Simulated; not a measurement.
## Run report: CH9NOSi, geometry relaxation (part 3 of 3)

CH9NOSi; RKS PBE0-D4/def2-TZVP. The geometry is a transition state displaced along its imaginary mode. The reaction was set up to form Si1–O7 and C2–H6 and to break Si1–C2 and H6–O7 (atoms counted from 1 in the order of the input); sticks are drawn by distance alone.

Geometry of the input (Å):
```
Si -0.3253  0.4477  0.4507
C  -0.0303  -1.5646  0.4221
H  -1.8035  0.6806  0.4376
H  0.0934  0.4404  1.8529
N  0.6966  1.7832  -0.0479
H  -0.3074  -0.7683  -1.0528
O  -0.4852  -0.0433  -1.5264
H  -0.7446  -1.8167  1.2010
H  -0.1723  -2.3713  -0.3444
H  0.9880  -1.7044  0.7890
H  1.1627  2.2921  0.6906
H  0.6228  2.3563  -0.8763
H  0.3051  0.2685  -1.9960
```

### Trajectory as extended XYZ, continued
```
13
Properties=species:S:1:pos:R:3:forces:R:3 step=43 energy=-12593.33316
Si   -0.3709    0.4238    1.1004   -0.0037   0.0028  -0.0038
C    -0.0068   -1.3821    0.8542    0.0022   0.0006  -0.0025
H    -1.8127    0.7363    0.9253    0.0007  -0.0011   0.0016
H     0.0229    0.8316    2.4831   -0.0009  -0.0006  -0.0017
N     0.4569    1.3427   -0.1361    0.0071   0.0007  -0.0014
H     0.3552   -0.4468   -3.0255   -0.0011   0.0022  -0.0012
O    -0.3975   -0.2368   -2.4703    0.0002  -0.0013   0.0014
H    -0.5400   -1.9877    1.5911    0.0015   0.0008   0.0002
H    -0.3145   -1.6883   -0.1484   -0.0011   0.0016   0.0016
H     1.0616   -1.5860    0.9667    0.0000  -0.0021   0.0030
H     1.4672    1.3543   -0.0903   -0.0047  -0.0015   0.0006
H     0.1307    2.2892   -0.2765   -0.0004  -0.0017   0.0022
H    -0.0521    0.3500   -1.7737    0.0002  -0.0004   0.0000
13
Properties=species:S:1:pos:R:3:forces:R:3 step=46 energy=-12593.33330
Si   -0.3727    0.4233    1.0952    0.0054  -0.0048   0.0143
C    -0.0030   -1.3827    0.8583    0.0003  -0.0018  -0.0051
H    -1.8141    0.7320    0.9115   -0.0006   0.0010  -0.0045
H     0.0110    0.8356    2.4792   -0.0012   0.0020   0.0032
N     0.4628    1.3410   -0.1369   -0.0054   0.0030  -0.0061
H     0.3343   -0.4211   -3.0475   -0.0304   0.0068   0.0189
O    -0.4021   -0.2475   -2.4577    0.0328  -0.0069  -0.0224
H    -0.5433   -1.9860    1.5920    0.0005   0.0016   0.0000
H    -0.3008   -1.6924   -0.1461    0.0019  -0.0005   0.0011
H     1.0644   -1.5859    0.9830   -0.0038   0.0022  -0.0005
H     1.4727    1.3479   -0.0875    0.0024  -0.0028   0.0016
H     0.1413    2.2897   -0.2735    0.0009  -0.0002  -0.0017
H    -0.0505    0.3462   -1.7700   -0.0028   0.0004   0.0011
13
Properties=species:S:1:pos:R:3:forces:R:3 step=48 energy=-12593.33337
Si   -0.3725    0.4236    1.0968   -0.0011  -0.0029   0.0018
C    -0.0025   -1.3823    0.8595    0.0000  -0.0006   0.0012
H    -1.8135    0.7321    0.9093   -0.0003   0.0006   0.0007
H     0.0086    0.8374    2.4812   -0.0009  -0.0008   0.0005
N     0.4637    1.3404   -0.1356   -0.0028   0.0026  -0.0061
H     0.3307   -0.4125   -3.0561   -0.0083   0.0014   0.0014
O    -0.4014   -0.2541   -2.4576    0.0132   0.0046   0.0022
H    -0.5440   -1.9858    1.5922    0.0017   0.0005  -0.0004
H    -0.2986   -1.6916   -0.1456    0.0015   0.0013   0.0013
H     1.0647   -1.5852    0.9857   -0.0023   0.0001   0.0001
H     1.4737    1.3460   -0.0862    0.0011  -0.0024  -0.0002
H     0.1433    2.2895   -0.2723    0.0012  -0.0007  -0.0007
H    -0.0522    0.3426   -1.7712   -0.0030  -0.0037  -0.0016
13
Properties=species:S:1:pos:R:3:forces:R:3 step=51 energy=-12593.33343
Si   -0.3734    0.4236    1.0968    0.0002  -0.0018   0.0006
C    -0.0024   -1.3821    0.8609   -0.0018   0.0006   0.0004
H    -1.8144    0.7323    0.9089    0.0001  -0.0003  -0.0002
H     0.0070    0.8383    2.4812    0.0001   0.0008  -0.0005
N     0.4633    1.3391   -0.1366   -0.0007   0.0015  -0.0018
H     0.3275   -0.4026   -3.0629   -0.0039   0.0009  -0.0015
O    -0.3990   -0.2584   -2.4541    0.0043  -0.0011  -0.0028
H    -0.5441   -1.9858    1.5931   -0.0003   0.0000   0.0005
H    -0.2969   -1.6919   -0.1445    0.0004  -0.0003  -0.0003
H     1.0647   -1.5844    0.9882    0.0012   0.0003   0.0005
H     1.4734    1.3421   -0.0881   -0.0008  -0.0013   0.0002
H     0.1452    2.2889   -0.2730    0.0009   0.0001   0.0005
H    -0.0510    0.3411   -1.7699    0.0003   0.0005   0.0045
13
Properties=species:S:1:pos:R:3:forces:R:3 step=54 energy=-12593.33370
Si   -0.3759    0.4234    1.0959   -0.0017   0.0008   0.0039
C    -0.0009   -1.3829    0.8713    0.0007   0.0023  -0.0006
H    -1.8162    0.7298    0.8992    0.0000  -0.0008  -0.0006
H    -0.0035    0.8469    2.4797    0.0001  -0.0010   0.0008
N     0.4664    1.3333   -0.1380    0.0031  -0.0027  -0.0039
H     0.2947   -0.3376   -3.1147   -0.0348  -0.0006   0.0245
O    -0.3879   -0.2843   -2.4426    0.0431  -0.0044  -0.0265
H    -0.5489   -1.9838    1.6013   -0.0001   0.0005  -0.0009
H    -0.2848   -1.6980   -0.1355    0.0007  -0.0012   0.0009
H     1.0652   -1.5829    1.0099   -0.0014  -0.0002  -0.0001
H     1.4764    1.3298   -0.0883    0.0014  -0.0008   0.0021
H     0.1544    2.2852   -0.2741   -0.0010  -0.0013  -0.0015
H    -0.0389    0.3212   -1.7640   -0.0101   0.0094   0.0020
13
Properties=species:S:1:pos:R:3:forces:R:3 step=56 energy=-12593.33356 accepted=F
Si   -0.3782    0.4255    1.0991    0.0175  -0.0330  -0.0305
C    -0.0001   -1.3792    0.8738   -0.0097  -0.0259   0.0127
H    -1.8184    0.7281    0.8965    0.0023   0.0118   0.0060
H    -0.0074    0.8462    2.4844   -0.0056   0.0135  -0.0084
N     0.4689    1.3274   -0.1378   -0.0099   0.0263   0.0104
H     0.2800   -0.3174   -3.1327    0.0087   0.0087   0.0002
O    -0.3794   -0.2971   -2.4375   -0.0162  -0.0004   0.0108
H    -0.5495   -1.9809    1.6019    0.0010  -0.0087   0.0066
H    -0.2798   -1.6968   -0.1332   -0.0048   0.0103  -0.0068
H     1.0655   -1.5786    1.0150    0.0068   0.0028   0.0068
H     1.4789    1.3235   -0.0829   -0.0079  -0.0007  -0.0041
H     0.1578    2.2785   -0.2806    0.0072   0.0089   0.0031
H    -0.0384    0.3209   -1.7660    0.0106  -0.0135  -0.0068
13
Properties=species:S:1:pos:R:3:forces:R:3 step=59 energy=-12593.33406
Si   -0.3774    0.4240    1.0954    0.0034  -0.0099  -0.0019
C    -0.0009   -1.3824    0.8764   -0.0029  -0.0049   0.0022
H    -1.8172    0.7293    0.8930   -0.0002   0.0025   0.0009
H    -0.0091    0.8507    2.4794   -0.0016   0.0029  -0.0010
N     0.4689    1.3295   -0.1391   -0.0040   0.0098  -0.0041
H     0.2654   -0.2890   -3.1470   -0.0087  -0.0029  -0.0011
O    -0.3680   -0.3151   -2.4279    0.0117   0.0039  -0.0047
H    -0.5530   -1.9817    1.6046    0.0004  -0.0004   0.0011
H    -0.2782   -1.7006   -0.1312    0.0016   0.0019  -0.0007
H     1.0644   -1.5819    1.0216   -0.0007   0.0009   0.0006
H     1.4789    1.3234   -0.0871    0.0000  -0.0027  -0.0010
H     0.1596    2.2821   -0.2765    0.0017   0.0018   0.0028
H    -0.0334    0.3117   -1.7616   -0.0008  -0.0028   0.0067
13
Properties=species:S:1:pos:R:3:forces:R:3 step=61 energy=-12593.33344 accepted=F
Si   -0.3797    0.4246    1.0944    0.0020  -0.0059  -0.0028
C    -0.0011   -1.3820    0.8819   -0.0033   0.0000   0.0013
H    -1.8189    0.7297    0.8864    0.0002   0.0011   0.0004
H    -0.0174    0.8563    2.4785   -0.0001   0.0022  -0.0010
N     0.4703    1.3274   -0.1399   -0.0006   0.0067  -0.0030
H     0.2176   -0.2282   -3.1887   -0.2087  -0.0545   0.2671
O    -0.3376   -0.3543   -2.4093    0.2211   0.0591  -0.2795
H    -0.5588   -1.9798    1.6070   -0.0007  -0.0002   0.0005
H    -0.2691   -1.7027   -0.1274    0.0016  -0.0012   0.0004
H     1.0630   -1.5804    1.0364    0.0008   0.0004   0.0002
H     1.4803    1.3153   -0.0889   -0.0012  -0.0023   0.0011
H     0.1664    2.2821   -0.2751    0.0012  -0.0001   0.0027
H    -0.0151    0.2920   -1.7553   -0.0124  -0.0051   0.0126
13
Properties=species:S:1:pos:R:3:forces:R:3 step=64 energy=-12593.33467
Si   -0.3826    0.4242    1.0920    0.0014   0.0088  -0.0023
C    -0.0009   -1.3817    0.8833    0.0026  -0.0018  -0.0001
H    -1.8221    0.7278    0.8835   -0.0006   0.0014   0.0003
H    -0.0220    0.8608    2.4754   -0.0023  -0.0056  -0.0029
N     0.4678    1.3281   -0.1423   -0.0063  -0.0005   0.0090
H     0.1993   -0.2142   -3.1984   -0.0733  -0.0167   0.1034
O    -0.3162   -0.3707   -2.4028    0.0612   0.0063  -0.1229
H    -0.5587   -1.9789    1.6088    0.0020   0.0006   0.0032
H    -0.2651   -1.7071   -0.1255    0.0030   0.0056  -0.0011
H     1.0636   -1.5753    1.0410   -0.0012  -0.0076   0.0007
H     1.4781    1.3007   -0.0984   -0.0057   0.0003  -0.0003
H     0.1770    2.2896   -0.2570    0.0048   0.0034  -0.0075
H    -0.0182    0.2968   -1.7594    0.0145   0.0057   0.0203
13
Properties=species:S:1:pos:R:3:forces:R:3 step=67 energy=-12593.33535 accepted=F
Si   -0.3873    0.4268    1.0913    0.0164  -0.0107   0.0039
C    -0.0058   -1.3802    0.8899    0.0002   0.0019   0.0025
H    -1.8259    0.7309    0.8802   -0.0074   0.0049  -0.0044
H    -0.0284    0.8638    2.4743   -0.0035   0.0066   0.0073
N     0.4675    1.3257   -0.1427   -0.0027   0.0036  -0.0038
H     0.0824   -0.1137   -3.2460   -0.1441  -0.1464   0.3683
O    -0.2167   -0.4355   -2.3850    0.1476   0.1621  -0.3716
H    -0.5669   -1.9738    1.6159   -0.0009   0.0019  -0.0027
H    -0.2650   -1.7098   -0.1186    0.0005  -0.0075  -0.0030
H     1.0578   -1.5754    1.0526   -0.0030   0.0010  -0.0008
H     1.4776    1.2969   -0.0968   -0.0021  -0.0021  -0.0015
H     0.1784    2.2863   -0.2678   -0.0007   0.0008   0.0022
H     0.0322    0.2582   -1.7472   -0.0004  -0.0161   0.0035
13
Properties=species:S:1:pos:R:3:forces:R:3 step=69 energy=-12593.32682 accepted=F
Si   -0.3873    0.4283    1.0930   -0.0061  -0.0026   0.0060
C    -0.0066   -1.3796    0.8942   -0.0126  -0.0036  -0.0553
H    -1.8267    0.7336    0.8769    0.0197  -0.0006   0.0023
H    -0.0323    0.8641    2.4785   -0.0095   0.0042  -0.0105
N     0.4704    1.3286   -0.1382   -0.0361   0.0092  -0.0108
H     0.0246   -0.0865   -3.2657   -0.2331  -0.4249   0.8887
O    -0.1772   -0.4629   -2.3844    0.2513   0.4757  -0.9114
H    -0.5759   -1.9753    1.6122    0.0124   0.0117   0.0075
H    -0.2577   -1.7089   -0.1177    0.0081   0.0087   0.0270
H     1.0558   -1.5750    1.0634   -0.0063  -0.0068   0.0106
H     1.4801    1.3001   -0.0919    0.0124   0.0025  -0.0014
H     0.1793    2.2889   -0.2655    0.0133  -0.0280   0.0093
H     0.0534    0.2447   -1.7548   -0.0135  -0.0455   0.0381
13
Properties=species:S:1:pos:R:3:forces:R:3 step=72 energy=-12593.34004
Si   -0.3935    0.4266    1.0840    0.0018   0.0226   0.0029
C    -0.0057   -1.3790    0.8903    0.0000  -0.0089  -0.0097
H    -1.8306    0.7294    0.8570   -0.0055  -0.0031  -0.0025
H    -0.0544    0.8704    2.4701    0.0018  -0.0037   0.0059
N     0.4703    1.3271   -0.1422    0.0278  -0.0144  -0.0017
H    -0.0501   -0.0688   -3.2427   -0.0189  -0.0232   0.0461
O    -0.1205   -0.4677   -2.3730    0.0209   0.0267  -0.0492
H    -0.5688   -1.9708    1.6163    0.0074   0.0001   0.0008
H    -0.2594   -1.7154   -0.1173   -0.0046   0.0004  -0.0023
H     1.0580   -1.5700    1.0564   -0.0021  -0.0027   0.0115
H     1.4805    1.2809   -0.1058   -0.0228   0.0020   0.0085
H     0.1956    2.2932   -0.2548   -0.0017   0.0057  -0.0058
H     0.0785    0.2443   -1.7382   -0.0040  -0.0014  -0.0046
13
Properties=species:S:1:pos:R:3:forces:R:3 step=75 energy=-12593.34133
Si   -0.3966    0.4292    1.0838    0.0176  -0.0267   0.0078
C    -0.0081   -1.3781    0.8922   -0.0035   0.0094  -0.0019
H    -1.8345    0.7298    0.8559    0.0029   0.0037  -0.0065
H    -0.0578    0.8694    2.4713   -0.0053   0.0072  -0.0013
N     0.4713    1.3260   -0.1420   -0.0463   0.0173   0.0063
H    -0.1357   -0.0518   -3.2403    0.0094  -0.1547   0.2486
O    -0.0442   -0.4818   -2.3821   -0.0216   0.1797  -0.2714
H    -0.5743   -1.9711    1.6146   -0.0105   0.0043   0.0019
H    -0.2557   -1.7139   -0.1174    0.0069  -0.0025   0.0051
H     1.0539   -1.5701    1.0685   -0.0012   0.0052  -0.0092
H     1.4803    1.2774   -0.1004    0.0260  -0.0020  -0.0040
H     0.1997    2.2930   -0.2583    0.0055  -0.0130   0.0034
H     0.1016    0.2420   -1.7459    0.0199  -0.0279   0.0211
13
Properties=species:S:1:pos:R:3:forces:R:3 step=77 energy=-12593.34128 accepted=F
Si   -0.3959    0.4276    1.0809   -0.0583   0.0273   0.1345
C    -0.0138   -1.3830    0.9128    0.0346   0.0359  -0.1399
H    -1.8331    0.7291    0.8478   -0.0019  -0.0086  -0.0148
H    -0.0704    0.8649    2.4721    0.0092   0.0439  -0.0015
N     0.4690    1.3312   -0.1415    0.0299  -0.0914   0.0097
H    -0.2571   -0.0337   -3.2239   -0.0435   0.0298  -0.0798
O     0.0497   -0.4770   -2.4333    0.0414  -0.0085   0.1126
H    -0.5849   -1.9826    1.6278    0.0051   0.0735  -0.0490
H    -0.2514   -1.7028   -0.1050   -0.0087  -0.0856   0.0265
H     1.0483   -1.5755    1.0877   -0.0023   0.0004   0.0134
H     1.4781    1.2764   -0.1064    0.0225   0.0010  -0.0035
H     0.2051    2.3006   -0.2524   -0.0283  -0.0184   0.0037
H     0.1565    0.2250   -1.7666    0.0003   0.0007  -0.0118
13
Properties=species:S:1:pos:R:3:forces:R:3 step=80 energy=-12593.34673
Si   -0.4031    0.4258    1.0685   -0.0387   0.0379   0.0624
C    -0.0069   -1.3774    0.8944    0.0134  -0.0819  -0.0275
H    -1.8360    0.7220    0.8044   -0.0054  -0.0012  -0.0021
H    -0.1029    0.8736    2.4632   -0.0045   0.0011  -0.0114
N     0.4848    1.3225   -0.1386    0.0341   0.0207  -0.0205
H    -0.3613   -0.0627   -3.1588   -0.0088  -0.0043  -0.0009
O     0.0900   -0.4563   -2.4103   -0.0007   0.0082  -0.0044
H    -0.5865   -1.9708    1.6070    0.0096   0.0216  -0.0107
H    -0.2309   -1.7189   -0.1195    0.0078   0.0117   0.0192
H     1.0525   -1.5645    1.0919   -0.0100  -0.0009   0.0003
H     1.4935    1.2568   -0.0988   -0.0047   0.0063   0.0028
H     0.2285    2.2937   -0.2522    0.0032  -0.0048   0.0001
H     0.1781    0.2564   -1.7511    0.0046  -0.0142  -0.0072
13
Properties=species:S:1:pos:R:3:forces:R:3 step=82 energy=-12593.34216 accepted=F
Si   -0.4039    0.4272    1.0588   -0.0003  -0.0071  -0.0412
C     0.0021   -1.3786    0.8897   -0.0177   0.0208   0.0081
H    -1.8333    0.7136    0.7547    0.0294  -0.0024   0.0022
H    -0.1444    0.8798    2.4582   -0.0014  -0.0026   0.0139
N     0.5126    1.3260   -0.1284   -0.0381  -0.0287   0.0204
H    -0.5202   -0.0930   -3.0773    0.5222  -0.2874   0.4965
O     0.1358   -0.4398   -2.4459   -0.5426   0.2874  -0.5072
H    -0.6055   -1.9707    1.5787    0.0088  -0.0069  -0.0030
H    -0.1892   -1.7112   -0.1334    0.0072   0.0013   0.0066
H     1.0530   -1.5696    1.1232   -0.0039   0.0015   0.0009
H     1.5200    1.2698   -0.0610    0.0080  -0.0037  -0.0014
H     0.2510    2.2941   -0.2512    0.0053   0.0208  -0.0099
H     0.2220    0.2525   -1.7660    0.0231   0.0069   0.0141
13
Properties=species:S:1:pos:R:3:forces:R:3 step=85 energy=-12593.34864
Si   -0.4068    0.4258    1.0509    0.0050   0.0077   0.0201
C     0.0062   -1.3785    0.8915    0.0137   0.0009  -0.0072
H    -1.8318    0.7119    0.7372   -0.0067  -0.0009  -0.0072
H    -0.1584    0.8801    2.4530   -0.0024  -0.0024  -0.0053
N     0.5177    1.3235   -0.1300    0.0038  -0.0062   0.0029
H    -0.5178   -0.0771   -3.0721    0.0354  -0.0229   0.0401
O     0.1036   -0.4391   -2.4365   -0.0356   0.0442  -0.0125
H    -0.6022   -1.9763    1.5748   -0.0019   0.0097  -0.0013
H    -0.1706   -1.7146   -0.1329    0.0004  -0.0011   0.0036
H     1.0561   -1.5610    1.1369   -0.0054  -0.0002  -0.0020
H     1.5248    1.2595   -0.0596   -0.0065  -0.0017  -0.0022
H     0.2647    2.2941   -0.2556   -0.0004  -0.0129   0.0026
H     0.2146    0.2518   -1.7575    0.0008  -0.0142  -0.0316
13
Properties=species:S:1:pos:R:3:forces:R:3 step=88 energy=-12593.34908
Si   -0.4092    0.4240    1.0430   -0.0003   0.0009  -0.0084
C     0.0136   -1.3787    0.8950    0.0010   0.0000   0.0015
H    -1.8306    0.7026    0.7035    0.0038  -0.0023  -0.0003
H    -0.1869    0.8838    2.4472   -0.0003   0.0015   0.0003
N     0.5309    1.3182   -0.1276   -0.0019  -0.0008   0.0063
H    -0.5780   -0.0819   -3.0350    0.0301  -0.0129   0.0285
O     0.1038   -0.4207   -2.4510   -0.0276   0.0111  -0.0280
H    -0.6048   -1.9744    1.5708    0.0009  -0.0033  -0.0012
H    -0.1469   -1.7182   -0.1309   -0.0013   0.0003   0.0010
H     1.0598   -1.5581    1.1574   -0.0015   0.0007   0.0014
H     1.5368    1.2491   -0.0482    0.0006  -0.0015  -0.0010
H     0.2837    2.2899   -0.2542    0.0019   0.0045  -0.0011
H     0.2279    0.2645   -1.7698   -0.0055   0.0016   0.0010
13
Properties=species:S:1:pos:R:3:forces:R:3 step=90 energy=-12593.34920
Si   -0.4108    0.4226    1.0337   -0.0042   0.0003  -0.0024
C     0.0204   -1.3791    0.8969   -0.0003   0.0006  -0.0005
H    -1.8287    0.6937    0.6734    0.0052  -0.0010   0.0014
H    -0.2109    0.8877    2.4397   -0.0003   0.0001  -0.0010
N     0.5421    1.3171   -0.1259   -0.0037  -0.0010   0.0038
H    -0.6156   -0.0814   -3.0098    0.0299  -0.0123   0.0243
O     0.0939   -0.4111   -2.4544   -0.0278   0.0109  -0.0252
H    -0.6058   -1.9748    1.5656    0.0023  -0.0016  -0.0019
H    -0.1257   -1.7217   -0.1302   -0.0005   0.0006   0.0014
H     1.0632   -1.5549    1.1743   -0.0008   0.0007   0.0013
H     1.5470    1.2400   -0.0422    0.0004  -0.0004   0.0002
H     0.3023    2.2912   -0.2490    0.0037   0.0016  -0.0029
H     0.2286    0.2710   -1.7720   -0.0039   0.0014   0.0015
13
Properties=species:S:1:pos:R:3:forces:R:3 step=93 energy=-12593.34925
Si   -0.4128    0.4222    1.0306    0.0022  -0.0005  -0.0006
C     0.0240   -1.3785    0.8986    0.0003  -0.0002   0.0002
H    -1.8288    0.6899    0.6617   -0.0007   0.0000  -0.0001
H    -0.2224    0.8903    2.4369    0.0000  -0.0001  -0.0006
N     0.5461    1.3150   -0.1250   -0.0021   0.0020   0.0012
H    -0.6285   -0.0780   -3.0027    0.0005  -0.0018  -0.0010
O     0.0874   -0.4066   -2.4562   -0.0014   0.0044   0.0016
H    -0.6050   -1.9765    1.5626    0.0002   0.0002  -0.0002
H    -0.1138   -1.7219   -0.1294    0.0000   0.0003   0.0005
H     1.0653   -1.5509    1.1840   -0.0006   0.0002  -0.0003
H     1.5505    1.2309   -0.0413   -0.0005  -0.0006   0.0007
H     0.3130    2.2908   -0.2476    0.0014  -0.0011  -0.0007
H     0.2249    0.2735   -1.7722    0.0006  -0.0027  -0.0007
```

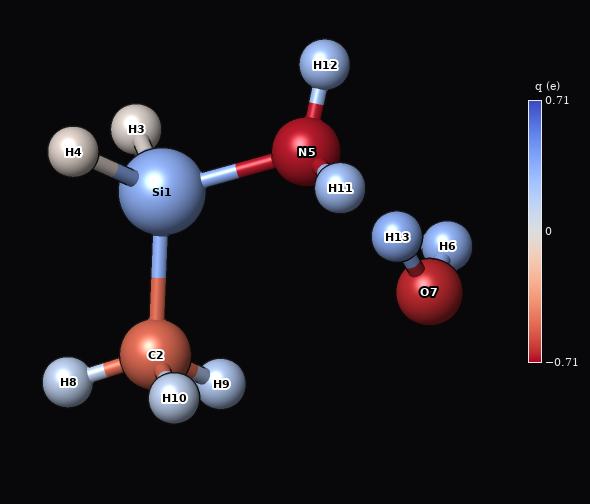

*Mulliken charges, as the colour of each atom (ball-and-stick view, seen at a tilt; atoms are numbered from 1 in the order of the input).*

By element: Si +0.32, C −0.49, H −0.05 to +0.33, N −0.68 and O −0.66 e.

Run time: a run of the PBE0-D4/def2-TZVP calculation behind this (13 atoms in its input) took 3.9 min of wall time on 4 threads of Arm Neoverse V1. Command: `dft run in.yaml --threads 4 --pin off --events-out ev --progress --plain --max-ram 9574MiB`. The host was shared with other jobs. The program was a development build.
